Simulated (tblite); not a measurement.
**GFN2-xTB run of C2H5NSn (SMILES C#C[NH][SnH3])**

Aim: the energy change on altering one bond length of C2H5NSn at GFN2-xTB, from 2 runs. The job is set up through a Python script.

The results are computed with tblite 0.8.0.

21 further runs of the same task are left out: 21 set aside as unsound or not needed.

### Step 1. The system as given

C2H5NSn: 9 atoms, total charge 0, spin state singlet. As SMILES, `C#C[NH][SnH3]`. The shape was relaxed beforehand at GFN2-xTB.

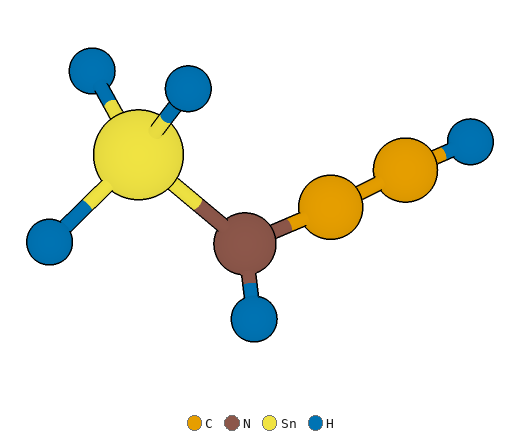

Viewed from a chosen angle; carbon amber, nitrogen brown, tin yellow, hydrogen blue.

### Step 2. Vibrational wavenumbers at GFN2-xTB

The input, input.xyz:

```xyz
9

C      1.014192     2.163376    -0.641600
C      0.857272     0.979651    -0.531098
N      0.615196    -0.328962    -0.396395
Sn    -0.982435    -1.117718     0.542300
H      1.184200     3.183616    -0.799591
H      1.465112    -0.875315    -0.422072
H     -2.316553    -0.537076    -0.246925
H     -0.767330    -2.750499     0.331150
H     -1.069644    -0.717074     2.164220
```

The input, calc.py:

```python
"""GFN2-xTB harmonic vibrations"""
import json
import numpy as np
from tblite.interface import Calculator
from tblite.interface import symbols_to_numbers
from ase.data import atomic_masses

symbols = list(map(str, np.loadtxt("input.xyz", skiprows=2, usecols=0, dtype=str, ndmin=1)))
numbers = np.array(symbols_to_numbers(symbols))
positions = np.loadtxt("input.xyz", skiprows=2, usecols=(1, 2, 3), ndmin=2) / 0.5291772

calc = Calculator("GFN2-xTB", numbers, positions, charge=0, uhf=0)
calc.set("verbosity", 0)
calc.set("accuracy", 0.01)
res = calc.singlepoint()
h = 0.005  # bohr
n = positions.size
H, D = np.zeros((n, n)), np.zeros((n, 3))
for a in range(n):
    g, d = [], []
    for sign in (1, -1):
        x = positions.ravel().copy()
        x[a] += sign * h
        calc.update(x.reshape(-1, 3))
        y = calc.singlepoint()
        g.append(y.get('gradient').ravel())
        d.append(y.get('dipole'))
    H[a], D[a] = (g[0] - g[1]) / (2 * h), (d[0] - d[1]) / (2 * h)
mass = np.repeat(atomic_masses[numbers], 3)
H = (H + H.T) / 2 / np.sqrt(np.outer(mass, mass))
# project out translations and rotations
com = positions - atomic_masses[numbers] @ positions / atomic_masses[numbers].sum()
T = [np.tile(v, len(numbers)) for v in np.eye(3)] + [np.cross(com, v).ravel() for v in np.eye(3)]
U, sv, _ = np.linalg.svd((np.array(T) * np.sqrt(mass)).T)
Q = U[:, (sv > 1e-3 * sv.max()).sum():]
w, V = np.linalg.eigh(Q.T @ H @ Q)
freq = np.sign(w) * np.sqrt(np.abs(w)) * 5140.487
inten = (((Q @ V).T / np.sqrt(mass)) @ D) ** 2
inten = inten.sum(axis=1) * 974.88
print(f"E = {res.get('energy'):.8f} Eh, max gradient {np.abs(res.get('gradient')).max():.2e} Eh/bohr")
print("mode   frequency/cm^-1   IR/(km/mol)")
for i, (v, s) in enumerate(zip(freq, inten), 1):
    print(f"{i:4d} {v:14.2f} {s:14.3f}")
zpe = freq[freq > 0].sum() / 2 / 219474.63
print(f"imaginary modes: {(freq < -10).sum()}, zero-point energy {zpe:.6f} Eh = {zpe * 627.5095:.4f} kcal/mol")
out = {k: np.asarray(res.get(k)).tolist() for k in ("energy", "gradient", "charges", "dipole", "orbital-energies", "orbital-occupations")}
out.update(symbols=symbols, positions=(positions * 0.529177210903).tolist(), frequencies=freq.tolist(), intensities=inten.tolist(), zpe=zpe)
json.dump(out, open("results.json", "w"))
```

Started as:

```console
$ python calc.py
```

Log:

```text
E = -11.74027972 Eh, max gradient 2.21e-05 Eh/bohr
mode   frequency/cm^-1   IR/(km/mol)
   1          91.39          0.263
   2         111.55          2.200
   3         241.08         21.889
   4         291.53        107.815
   5         321.07         21.648
   6         425.71         77.319
   7         436.99         35.356
   8         532.56        103.597
   9         555.76         11.485
  10         640.63        345.737
  11         660.19         47.797
  12         663.62        165.410
  13         702.39        149.544
  14        1114.57         90.215
  15        1220.58         59.755
  16        1565.97        247.291
  17        1764.11        706.617
  18        1830.24        666.925
  19        2304.06        177.216
  20        3385.65          0.971
  21        3418.50         12.613
imaginary modes: 0, zero-point energy 0.050753 Eh = 31.8482 kcal/mol
```

Wall time 0.84 s (1 thread of Intel Xeon at 2.50GHz (Skylake/Cascade Lake), shared host).

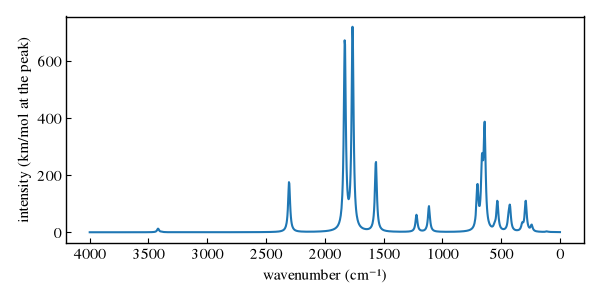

Harmonic infrared spectrum, unscaled, lines broadened by 10 cm⁻¹.

### Step 3. The distorted shape: energy and forces at GFN2-xTB

The input, xtb_job.py:

```python
"""GFN2-xTB energy and gradient"""
import json
import numpy as np
from tblite.interface import Calculator

symbols = ["C", "C", "N", "Sn", "H", "H", "H", "H", "H"]
numbers = np.array([6, 6, 7, 50, 1, 1, 1, 1, 1])
positions = np.array([  # bohr
    [2.362245, 4.310883, -1.472970],
    [2.079220, 2.071784, -1.267462],
    [1.615368, -0.400507, -1.019965],
    [-1.855333, -2.110257, 1.024307],
    [2.690981, 6.239991, -1.756731],
    [3.215172, -1.441406, -1.093569],
    [-4.376681, -1.026820, -0.476287],
    [-1.444431, -5.198485, 0.646286],
    [-2.022857, -1.330046, 4.083056],
])

calc = Calculator("GFN2-xTB", numbers, positions, charge=0, uhf=0)
calc.set("accuracy", 0.1)
calc.add("spin-polarization", 1.0)
result = calc.singlepoint()

print(f"E(total): {result.get('energy') * 2625.4996:.8f} kJ/mol")
eps = np.atleast_2d(result.get("orbital-energies")) * 27.211386
occ = np.atleast_2d(result.get("orbital-occupations"))
filled = occ.sum(axis=0) if eps.shape[0] == 1 else occ[0]
homo = np.nonzero(filled > 0.5)[0].max()
print("  MO   occupation   energy/eV")
for i in range(max(0, homo - 4), min(eps.shape[1], homo + 5)):
    print(f"{i + 1:4d} {filled[i]:10.4f} {eps[0, i]:12.4f}")
mu = result.get("dipole") * 2.541746
print(f"dipole: {np.linalg.norm(mu):.4f} D, components " + " ".join(f"{c:.4f}" for c in mu))
q = result.get("charges")
g = result.get("gradient")
print("atom     charge      dE/dx        dE/dy        dE/dz   (Eh/bohr)")
for i, s in enumerate(symbols):
    print(f"{s:<2}{i + 1:<3} {q[i]:9.4f} {g[i, 0]:12.7f} {g[i, 1]:12.7f} {g[i, 2]:12.7f}")
print(f"gradient norm {np.linalg.norm(g):.6f} Eh/bohr")
out = {k: np.asarray(result.get(k)).tolist() for k in ("energy", "gradient", "charges", "dipole", "orbital-energies", "orbital-occupations")}
out.update(symbols=symbols, positions=(positions * 0.529177210903).tolist())
json.dump(out, open("results.json", "w"))
```

Started as:

```console
$ python xtb_job.py
```

Log:

```text
------------------------------------------------------------
  cycle        total energy    energy error   density error
------------------------------------------------------------
      1     -11.60908081581  -1.1801346E+01   3.0499229E-01
      2     -11.66203937970  -5.2958564E-02   1.6095797E-01
      3     -11.71315965405  -5.1120274E-02   9.3041329E-02
      4     -11.71352349971  -3.6384567E-04   6.8540718E-02
      5     -11.72550553333  -1.1982034E-02   1.2105179E-02
      6     -11.72582201087  -3.1647754E-04   3.3841317E-03
      7     -11.72584388821  -2.1877337E-05   6.4836461E-03
      8     -11.72587850985  -3.4621646E-05   1.4389317E-03
      9     -11.72587898282  -4.7296911E-07   7.2767416E-04
     10     -11.72588002176  -1.0389402E-06   6.3531375E-05
     11     -11.72588005807  -3.6308132E-08   1.7308228E-05
     12     -11.72588005865  -5.7568883E-10   5.2635733E-06
     13     -11.72588005867  -2.4886759E-11   1.7422533E-06
------------------------------------------------------------

 total:                                   0.008 sec
E(total): -30786.29340369 kJ/mol
  MO   occupation   energy/eV
   7     1.0000     -12.4581
   8     1.0000     -12.4016
   9     1.0000     -11.8865
  10     1.0000     -10.2962
  11     1.0000      -9.2377
  12     0.0000      -6.7393
  13     0.0000      -4.3541
  14     0.0000      -4.2820
  15     0.0000      -4.1178
dipole: 2.3250 D, components -0.9236 -1.7740 1.1856
atom     charge      dE/dx        dE/dy        dE/dz   (Eh/bohr)
C 1     -0.1635   -0.0005597   -0.0062069   -0.0001280
C 2      0.0282    0.0071038    0.0194667   -0.0058202
N 3     -0.2517    0.0221196    0.0008792   -0.0069289
Sn4      0.1100   -0.0343052   -0.0183213    0.0160693
H 5      0.0591   -0.0003007    0.0001350    0.0006605
H 6      0.1458    0.0042923    0.0019923   -0.0043361
H 7      0.0314    0.0023297   -0.0011626    0.0024318
H 8      0.0191   -0.0006205    0.0036539    0.0008265
H 9      0.0215   -0.0000593   -0.0004364   -0.0027749
gradient norm 0.053737 Eh/bohr
```

Run time: 0.27 s. Hardware: 1 thread of Intel Xeon at 2.50GHz (Skylake/Cascade Lake), shared host.

### Step 4. Outcome

At GFN2-xTB:

| quantity | value |
| --- | --- |
| first shape: total energy | -11.74028 Eh |
| first shape: dipole moment | 1.41 D |
| first shape: HOMO energy | -9.59 eV |
| first shape: LUMO energy | -5.04 eV |
| first shape: HOMO–LUMO gap | 4.55 eV |
| first shape: largest force on an atom | 0.001 eV/Å |
| first shape: lowest harmonic wavenumber | 91 cm⁻¹ |
| first shape: highest harmonic wavenumber | 3419 cm⁻¹ |
| first shape: zero-point energy | 133.3 kJ/mol |
| distorted shape: total energy | -11.72588 Eh |
| distorted shape: dipole moment | 2.32 D |
| distorted shape: HOMO energy | -9.24 eV |
| distorted shape: LUMO energy | -6.74 eV |
| distorted shape: HOMO–LUMO gap | 2.50 eV |
| distorted shape: largest force on an atom | 2.164 eV/Å |
| energy change with the N3–Sn4 bond stretched from 2.014 to 2.316 Å | 0.392 eV |

What this shows: With the N3–Sn4 bond stretched from 2.014 to 2.316 Å the energy rises by 0.39 eV (37.8 kJ/mol). All 21 modes (first shape) are real, so the shape is a minimum at this level. Mulliken charges (first shape) run from -0.22 on N3 to +0.15 on H6.
